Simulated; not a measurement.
# Run report: SnH2Cl2O, molecular dynamics (part 4 of 4)

Continued. System: SnH2Cl2O. Method: RHF/def2-SVP. It belongs to a series of runs on one base structure; here: dynamics from the highest image of the converged band.

Geometry of the input (Å):
```
Sn -0.2313  0.0243  0.4089
H  0.9554  -0.0946  1.7350
O  1.8427  -0.1154  0.5474
H  2.5360  -0.6797  0.2204
Cl -0.8281  1.7838  -1.0230
Cl -1.0048  -1.8705  -0.7484
```

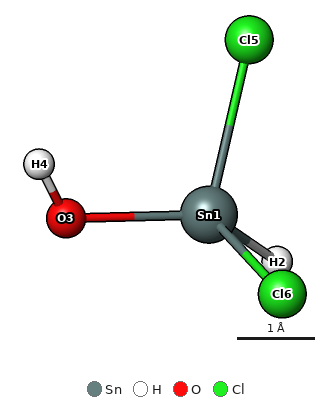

Figure 1. The geometry at step 164 of the log (ball-and-stick view, seen at a tilt; atoms are numbered from 1 in the order of the input).

**Trajectory as extended XYZ, continued**
```
6
Properties=species:S:1:pos:R:3:forces:R:3 step=125 time_fs=62.5 energy=-32872.00908 temperature=581.2
Sn   -0.2654    0.0061    0.4189    3.1660   0.1234  -0.6459
H     0.7656    0.6037    1.6599   -1.7498   0.0159   1.3229
O     1.8480   -0.0566    0.4279   -0.8570  -0.5077  -2.1370
H     2.3326   -0.0265   -0.4048   -0.1278  -0.0355   0.8213
Cl   -0.7187    1.8318   -0.9885   -0.3593  -0.2297  -0.0092
Cl   -0.9914   -1.9226   -0.7425   -0.0721   0.6336   0.6478
6
Properties=species:S:1:pos:R:3:forces:R:3 step=128 time_fs=64.0 energy=-32871.94530 temperature=458.0
Sn   -0.2672    0.0062    0.4198    2.6017  -0.2150  -1.4201
H     0.7319    0.6216    1.5880   -1.2383   0.3598   2.1120
O     1.8488   -0.0640    0.4214   -1.1877  -0.5214  -1.4666
H     2.3144    0.0028   -0.4039    0.2735  -0.0332   0.1519
Cl   -0.7162    1.8348   -0.9880   -0.3667  -0.2449  -0.0448
Cl   -0.9868   -1.9238   -0.7411   -0.0826   0.6547   0.6677
6
Properties=species:S:1:pos:R:3:forces:R:3 step=131 time_fs=65.5 energy=-32871.96116 temperature=490.4
Sn   -0.2685    0.0062    0.4204    2.4100  -0.4866  -2.0969
H     0.6711    0.6472    1.5614   -0.9141   0.6302   2.7273
O     1.8480   -0.0721    0.4129   -1.6234  -0.5405  -0.7304
H     2.3020    0.0314   -0.3999    0.6188  -0.0117  -0.5489
Cl   -0.7139    1.8376   -0.9875   -0.3855  -0.2651  -0.0569
Cl   -0.9823   -1.9246   -0.7393   -0.1058   0.6738   0.7058
6
Properties=species:S:1:pos:R:3:forces:R:3 step=134 time_fs=67.0 energy=-32872.16283 temperature=880.2
Sn   -0.2693    0.0062    0.4207    2.8326  -0.4471  -2.2817
H     0.5900    0.6858    1.5925   -1.0137   0.5806   2.7426
O     1.8450   -0.0810    0.4033   -1.6854  -0.4236  -0.7929
H     2.3020    0.0596   -0.4062    0.4102  -0.0960  -0.3658
Cl   -0.7119    1.8403   -0.9870   -0.4048  -0.2887  -0.0461
Cl   -0.9779   -1.9251   -0.7370   -0.1389   0.6749   0.7439
6
Properties=species:S:1:pos:R:3:forces:R:3 step=137 time_fs=68.5 energy=-32872.53594 temperature=1599.4
Sn   -0.2696    0.0061    0.4206    3.6696   0.0129  -1.7672
H     0.4865    0.7362    1.6814   -1.4291   0.1035   1.9556
O     1.8397   -0.0904    0.3926   -1.4922  -0.1619  -1.2956
H     2.3102    0.0855   -0.4194   -0.1650  -0.2911   0.3638
Cl   -0.7102    1.8428   -0.9866   -0.4107  -0.3127  -0.0203
Cl   -0.9735   -1.9251   -0.7343   -0.1726   0.6493   0.7636
6
Properties=species:S:1:pos:R:3:forces:R:3 step=140 time_fs=70.0 energy=-32872.92963 temperature=2359.1
Sn   -0.2692    0.0060    0.4201    4.3477   0.6789  -0.8099
H     0.3524    0.7884    1.8115   -1.7293  -0.5818   0.6785
O     1.8324   -0.1001    0.3802   -1.5202   0.0178  -1.2800
H     2.3152    0.1053   -0.4256   -0.5064  -0.3828   0.6450
Cl   -0.7086    1.8451   -0.9862   -0.3949  -0.3335   0.0103
Cl   -0.9693   -1.9247   -0.7312   -0.1969   0.6014   0.7560
6
Properties=species:S:1:pos:R:3:forces:R:3 step=143 time_fs=71.5 energy=-32873.22868 temperature=2936.8
Sn   -0.2681    0.0060    0.4195    4.5090   1.2508   0.1554
H     0.1818    0.8283    1.9563   -1.6513  -1.1728  -0.5920
O     1.8230   -0.1097    0.3661   -1.9443  -0.0422  -0.4714
H     2.3102    0.1173   -0.4191   -0.3458  -0.2283   0.1449
Cl   -0.7074    1.8472   -0.9858   -0.3587  -0.3481   0.0396
Cl   -0.9651   -1.9239   -0.7275   -0.2090   0.5407   0.7235
6
Properties=species:S:1:pos:R:3:forces:R:3 step=146 time_fs=73.0 energy=-32873.40121 temperature=3271.4
Sn   -0.2661    0.0062    0.4190    4.1757   1.5932   0.8763
H    -0.0240    0.8434    2.0889   -1.2456  -1.5309  -1.5691
O     1.8110   -0.1194    0.3515   -2.4658  -0.2510   0.5921
H     2.2982    0.1246   -0.4101    0.0586   0.0703  -0.6383
Cl   -0.7063    1.8491   -0.9854   -0.3095  -0.3545   0.0660
Cl   -0.9611   -1.9228   -0.7234   -0.2134   0.4730   0.6730
6
Properties=species:S:1:pos:R:3:forces:R:3 step=149 time_fs=74.5 energy=-32873.51087 temperature=3484.3
Sn   -0.2634    0.0067    0.4186    3.5096   1.7145   1.3112
H    -0.2562    0.8258    2.1882   -0.6693  -1.6618  -2.1994
O     1.7956   -0.1295    0.3375   -2.4325  -0.2754   0.9036
H     2.2868    0.1331   -0.4136    0.0637   0.1732  -0.7133
Cl   -0.7054    1.8507   -0.9849   -0.2546  -0.3502   0.0887
Cl   -0.9573   -1.9215   -0.7189   -0.2169   0.3998   0.6092
6
Properties=species:S:1:pos:R:3:forces:R:3 step=152 time_fs=76.0 energy=-32873.61708 temperature=3689.7
Sn   -0.2601    0.0076    0.4184    2.6464   1.6683   1.5111
H    -0.5028    0.7727    2.2407   -0.0421  -1.6191  -2.5329
O     1.7771   -0.1398    0.3247   -1.7643  -0.0122   0.3786
H     2.2758    0.1448   -0.4311   -0.4200  -0.0241   0.0024
Cl   -0.7047    1.8522   -0.9844   -0.1980  -0.3343   0.1073
Cl   -0.9535   -1.9199   -0.7141   -0.2220   0.3214   0.5336
6
Properties=species:S:1:pos:R:3:forces:R:3 step=155 time_fs=77.5 energy=-32873.73566 temperature=3919.5
Sn   -0.2562    0.0087    0.4185    1.6695   1.4991   1.5295
H    -0.7504    0.6850    2.2389    0.5706  -1.4487  -2.6253
O     1.7561   -0.1503    0.3124   -1.1132   0.2215  -0.0206
H     2.2561    0.1560   -0.4489   -0.7604  -0.2015   0.5478
Cl   -0.7041    1.8534   -0.9838   -0.1401  -0.3077   0.1233
Cl   -0.9499   -1.9180   -0.7089   -0.2263   0.2374   0.4454
6
Properties=species:S:1:pos:R:3:forces:R:3 step=158 time_fs=79.0 energy=-32873.88724 temperature=4212.1
Sn   -0.2521    0.0101    0.4188    0.6329   1.2320   1.3908
H    -0.9857    0.5662    2.1810    1.1261  -1.1749  -2.5007
O     1.7336   -0.1604    0.3002   -0.8713   0.1730   0.2749
H     2.2209    0.1634   -0.4561   -0.5811  -0.1032   0.3563
Cl   -0.7036    1.8545   -0.9831   -0.0806  -0.2718   0.1387
Cl   -0.9464   -1.9161   -0.7034   -0.2260   0.1449   0.3401
6
Properties=species:S:1:pos:R:3:forces:R:3 step=161 time_fs=80.5 energy=-32874.03583 temperature=4498.7
Sn   -0.2478    0.0118    0.4195   -0.4137   0.8856   1.0930
H    -1.1970    0.4222    2.0696    1.5719  -0.8101  -2.1520
O     1.7098   -0.1703    0.2883   -0.8624  -0.1131   1.0443
H     2.1737    0.1689   -0.4565   -0.0573   0.2275  -0.3479
Cl   -0.7032    1.8554   -0.9823   -0.0203  -0.2259   0.1544
Cl   -0.9431   -1.9140   -0.6978   -0.2182   0.0360   0.2083
6
Properties=species:S:1:pos:R:3:forces:R:3 step=164 time_fs=82.0 energy=-32874.12713 temperature=4674.7
Sn   -0.2436    0.0136    0.4203   -1.4035   0.4917   0.6313
H    -1.3747    0.2610    1.9122    1.8306  -0.3719  -1.5640
O     1.6850   -0.1804    0.2779   -0.4786  -0.2459   1.3866
H     2.1249    0.1791   -0.4638    0.2134   0.3977  -0.6590
Cl   -0.7027    1.8561   -0.9815    0.0383  -0.1686   0.1697
Cl   -0.9399   -1.9120   -0.6920   -0.2003  -0.1029   0.0355
6
Properties=species:S:1:pos:R:3:forces:R:3 step=167 time_fs=83.5 energy=-32874.10770 temperature=4636.0
Sn   -0.2397    0.0155    0.4212   -2.2484   0.1135   0.0414
H    -1.5134    0.0917    1.7214    1.8191   0.0969  -0.7600
O     1.6595   -0.1907    0.2692    0.5369   0.0625   0.8066
H     2.0798    0.1970   -0.4836   -0.0310   0.1174  -0.0778
Cl   -0.7023    1.8568   -0.9805    0.0919  -0.1008   0.1835
Cl   -0.9368   -1.9100   -0.6861   -0.1685  -0.2895  -0.1936
6
Properties=species:S:1:pos:R:3:forces:R:3 step=170 time_fs=85.0 energy=-32873.90277 temperature=4240.1
Sn   -0.2362    0.0174    0.4222   -2.8964  -0.1586  -0.5523
H    -1.6134   -0.0755    1.5145    1.5227   0.5295   0.1462
O     1.6348   -0.2010    0.2617    1.6423   0.4723   0.0783
H     2.0340    0.2173   -0.5050   -0.2872  -0.2723   0.6208
Cl   -0.7017    1.8573   -0.9795    0.1384  -0.0290   0.1954
Cl   -0.9339   -1.9081   -0.6804   -0.1198  -0.5420  -0.4884
6
Properties=species:S:1:pos:R:3:forces:R:3 step=173 time_fs=86.5 energy=-32873.52338 temperature=3507.5
Sn   -0.2332    0.0192    0.4230   -3.4208  -0.2599  -0.9549
H    -1.6809   -0.2314    1.3106    1.0741   0.8787   0.9658
O     1.6123   -0.2106    0.2542    2.3766   0.5494  -0.0277
H     1.9827    0.2323   -0.5142   -0.1505  -0.3359   0.6596
Cl   -0.7011    1.8579   -0.9783    0.1771   0.0384   0.2022
Cl   -0.9310   -1.9067   -0.6751   -0.0565  -0.8706  -0.8451
6
Properties=species:S:1:pos:R:3:forces:R:3 step=176 time_fs=88.0 energy=-32873.03597 temperature=2566.1
Sn   -0.2308    0.0211    0.4237   -3.9692  -0.2080  -1.0360
H    -1.7251   -0.3685    1.1271    0.6914   1.1556   1.5555
O     1.5929   -0.2196    0.2469    2.7456   0.2211   0.4990
H     1.9288    0.2407   -0.5102    0.3147  -0.0041   0.0227
Cl   -0.7004    1.8585   -0.9770    0.2077   0.0963   0.1957
Cl   -0.9281   -1.9057   -0.6702    0.0099  -1.2609  -1.2370
6
Properties=species:S:1:pos:R:3:forces:R:3 step=179 time_fs=89.5 energy=-32872.52697 temperature=1583.4
Sn   -0.2291    0.0229    0.4242   -4.5648  -0.0726  -0.8362
H    -1.7541   -0.4808    0.9767    0.4851   1.3808   1.9004
O     1.5773   -0.2282    0.2402    3.0818  -0.1161   0.9336
H     1.8814    0.2491   -0.5058    0.7106   0.3222  -0.5560
Cl   -0.6996    1.8591   -0.9755    0.2292   0.1454   0.1668
Cl   -0.9253   -1.9055   -0.6661    0.0581  -1.6597  -1.6085
6
Properties=species:S:1:pos:R:3:forces:R:3 step=182 time_fs=91.0 energy=-32872.11321 temperature=783.9
Sn   -0.2283    0.0247    0.4245   -5.0613   0.0812  -0.5163
H    -1.7725   -0.5635    0.8669    0.4093   1.5321   2.0587
O     1.5659   -0.2370    0.2346    3.6281   0.0656   0.5205
H     1.8487    0.2634   -0.5118    0.7131   0.1188  -0.2891
Cl   -0.6986    1.8599   -0.9740    0.2411   0.1887   0.1172
Cl   -0.9224   -1.9064   -0.6629    0.0696  -1.9864  -1.8910
6
Properties=species:S:1:pos:R:3:forces:R:3 step=185 time_fs=92.5 energy=-32871.85432 temperature=283.7
Sn   -0.2284    0.0265    0.4247   -5.2984   0.1827  -0.2572
H    -1.7820   -0.6134    0.8013    0.3819   1.5939   2.1037
O     1.5594   -0.2456    0.2297    4.0974   0.5618  -0.2812
H     1.8311    0.2798   -0.5233    0.5203  -0.3906   0.4092
Cl   -0.6975    1.8607   -0.9724    0.2454   0.2252   0.0666
Cl   -0.9194   -1.9084   -0.6609    0.0534  -2.1730  -2.0412
6
Properties=species:S:1:pos:R:3:forces:R:3 step=188 time_fs=94.0 energy=-32871.78235 temperature=144.7
Sn   -0.2295    0.0283    0.4249   -5.2090   0.1572  -0.1915
H    -1.7833   -0.6290    0.7810    0.3555   1.5937   2.1063
O     1.5584   -0.2535    0.2245    4.1067   0.7897  -0.5586
H     1.8248    0.2883   -0.5267    0.4593  -0.5988   0.6601
Cl   -0.6962    1.8617   -0.9708    0.2448   0.2496   0.0404
Cl   -0.9164   -1.9118   -0.6602    0.0427  -2.1914  -2.0566
6
Properties=species:S:1:pos:R:3:forces:R:3 step=191 time_fs=95.5 energy=-32871.91099 temperature=392.9
Sn   -0.2315    0.0302    0.4251   -4.8062  -0.0246  -0.3618
H    -1.7769   -0.6104    0.8060    0.3174   1.5532   2.0973
O     1.5630   -0.2603    0.2187    3.5823   0.5381  -0.0522
H     1.8289    0.2848   -0.5172    0.6117  -0.2863   0.2141
Cl   -0.6948    1.8629   -0.9691    0.2404   0.2592   0.0486
Cl   -0.9134   -1.9165   -0.6607    0.0545  -2.0396  -1.9460
6
Properties=species:S:1:pos:R:3:forces:R:3 step=194 time_fs=97.0 energy=-32872.20328 temperature=957.9
Sn   -0.2344    0.0320    0.4252   -4.1550  -0.3238  -0.7088
H    -1.7637   -0.5584    0.8761    0.2887   1.4581   2.0458
O     1.5723   -0.2665    0.2128    2.7570   0.1081   0.7470
H     1.8462    0.2755   -0.5034    0.8109   0.2287  -0.4534
Cl   -0.6932    1.8642   -0.9674    0.2299   0.2568   0.0787
Cl   -0.9104   -1.9224   -0.6624    0.0684  -1.7279  -1.7093
6
Properties=species:S:1:pos:R:3:forces:R:3 step=197 time_fs=98.5 energy=-32872.62665 temperature=1775.7
Sn   -0.2381    0.0338    0.4251   -3.3885  -0.6679  -1.0861
H    -1.7441   -0.4751    0.9900    0.3381   1.2975   1.8817
O     1.5855   -0.2725    0.2078    2.0692   0.1383   0.9246
H     1.8804    0.2703   -0.4983    0.7176   0.2789  -0.4656
Cl   -0.6915    1.8656   -0.9657    0.2099   0.2471   0.1055
Cl   -0.9073   -1.9294   -0.6652    0.0537  -1.2939  -1.3601
6
Properties=species:S:1:pos:R:3:forces:R:3 step=200 time_fs=100.0 energy=-32873.11091 temperature=2710.7
Sn   -0.2424    0.0355    0.4249   -2.6987  -0.9915  -1.3027
H    -1.7170   -0.3639    1.1442    0.5698   1.0969   1.5234
O     1.6014   -0.2782    0.2040    1.6701   0.6630   0.4110
H     1.9296    0.2702   -0.5020    0.2746  -0.1882   0.2043
Cl   -0.6896    1.8673   -0.9638    0.1787   0.2303   0.1114
Cl   -0.9042   -1.9372   -0.6687    0.0054  -0.8106  -0.9474
```

**Summary**

```tsv
quantity	value
outcome	finished
mean temperature over the second half	2450 K
trajectory	200 steps, 100 fs
ensemble	nve
temperature in the input	300.0 K
time step	0.5 fs
potential energy (last step)	−32873.1109 eV
mean-field energy (last step)	−32873.1109 eV
largest force (length of the vector) (last step)	3.156 eV/Å
hardware	1 thread of Arm Neoverse V2, 24 GiB of memory available, shared host
wall time	5.4 min
peak memory	0.18 GiB
```

**Remarks**

So short a trajectory is not equilibrated.
